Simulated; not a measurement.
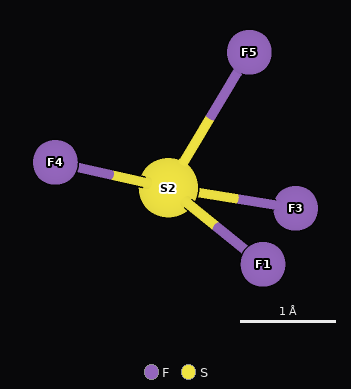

Fig. 1: The structure (ball-and-stick view, seen at a tilt; atoms are numbered from 1 in the order of the input).

## Run report: SF4 (charge −1), single-point calculation

The run: single-point calculation of SF4, charge −1, multiplicity 2. Method and program: wB97M-V/def2-SVP, UKS.

The geometry was optimised with B3LYP/def2-SVP.

The program's output:
```
Functional definition: wB97M-V
  name "wB97M-V"
  parameter omega = 0.3/bohr
  parameter cx = 0.15
  parameter cx01 = 1.007
  parameter cx10 = 0.259
  parameter css00 = 0.443
  parameter css04 = -1.437
  parameter css10 = -4.535
  parameter css20 = -3.390
  parameter css43 = 4.278
  parameter cos00 = 1.000
  parameter cos10 = 1.358
  parameter cos20 = 2.924
  parameter cos21 = -8.812
  parameter cos60 = -1.390
  parameter cos61 = 9.142
  parameter b = 6.0
  parameter c = 0.01
  gx(w, u) = 1 - cx + cx01*u + cx10*w
  gss(w, u) = css00 + css04*u^4 + css10*w + css20*w^2 + css43*w^4*u^3
  gos(w, u) = cos00 + cos10*w + (cos20 + cos21*u)*w^2 + (cos60 + cos61*u)*w^6
  exchange = spin_sum(e_x_unif_sr(omega)*gx(b97_w, b97_u_x)) + cx*exact_x_sr(omega) + exact_x_lr(omega)
  correlation = spin_sum(e_c_pw_mod_same_spin*gss(b97_w, b97_u_same))
      + integral(e_c_pw_mod_opposite_spin*gos(b97_w_opposite, b97_u_opposite)) + vv10(b, c)
679 factors; integrals over basis functions are off by at most 7.1e-4 eV
139 factors; integrals over basis functions are off by at most 4.6e-6 eV
mean field evaluation 1: about -21682.1544 eV, gradient 2.9e1 eV
mean field evaluation 2: about -21682.7988 eV, gradient 2.9e1 eV
mean field evaluation 4: about -21685.5227 eV, gradient 3.7e-1 eV
mean field evaluation 8: about -21685.5848 eV, gradient 5.3e-2 eV
mean field evaluation 16: about -21685.5848 eV, gradient 1.6e-4 eV
mean field -21685.58481420 eV, -796.9305429045 hartree, gradient 3.6e-5 eV, S^2 0.753244; 0 other end points of the search recorded, 0 dependent functions left out
reference -21685.58482855 eV, -796.9305434320 hartree; 27, 26 occupied and 47, 48 virtual orbitals, 679 factors
Total energy: -21685.58482855 eV, -796.9305434320 hartree
```

This output came from the following input.

The input:
```yaml
crystal:
  periodic: [false, false, false]
  atoms:
    - {symbol: F, position_ang: [-0.575452, -0.030143, 1.260665]}
    - {symbol: S, position_ang: [0.084917, -0.474230, -0.322483]}
    - {symbol: F, position_ang: [1.653662, -0.590114, 0.456414]}
    - {symbol: F, position_ang: [-1.515674, -0.180554, -0.980488]}
    - {symbol: F, position_ang: [0.352547, 1.274941, -0.414209]}
basis:
  gaussian:
    orbitals: def2-SVP
total_charge: -1
magnetization:
  spin_polarized: true
  initial_magnetization: 1
hamiltonian:
  xc: {name: wB97M-V}
```

Command:
```bash
dft run job.yaml --threads 1 --pin off --max-ram 3480MiB --events-out events.jsonl --progress --plain --runs-dir runs
```

Results in brief:

| quantity | value |
| --- | --- |
| outcome | converged |
| total energy | −796.930543 hartree |
| basis functions | 74 |
| ⟨S²⟩ | 0.753 |
| SCF solution under orbital rotations | stable |
| hardware | 1 thread of Arm Neoverse V1, 112 GiB of memory available, shared host |
| wall time | 18 s |
| peak memory | 0.31 GiB |
